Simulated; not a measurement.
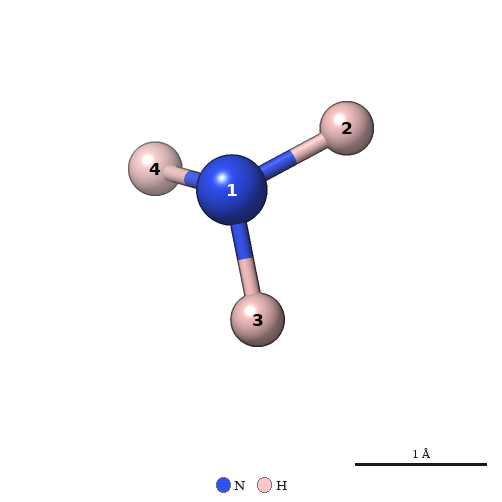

Orthographic view. Depth is shown by fading: the farther an atom, the more it takes the colour of the background. The geometry was computed by an optimisation with PBE0-D4/def2-TZVP.

Give the geometry as a Z-matrix, atoms in numerical order, with these reference atoms: 2 to 1; 3 to 1, 2; 4 to 1, 2, 3.

```
N  
H    1   1.013
H    1   1.013   2   107.1
H    1   1.013   2   107.1   3  -114.5
```

Time and hardware: the PBE0-D4/def2-TZVP relaxation behind this (4 atoms in its input) took 2.1 s of wall time on 4 threads of Intel Xeon at 2.5 GHz. The host was shared with other jobs. The program was a development build.
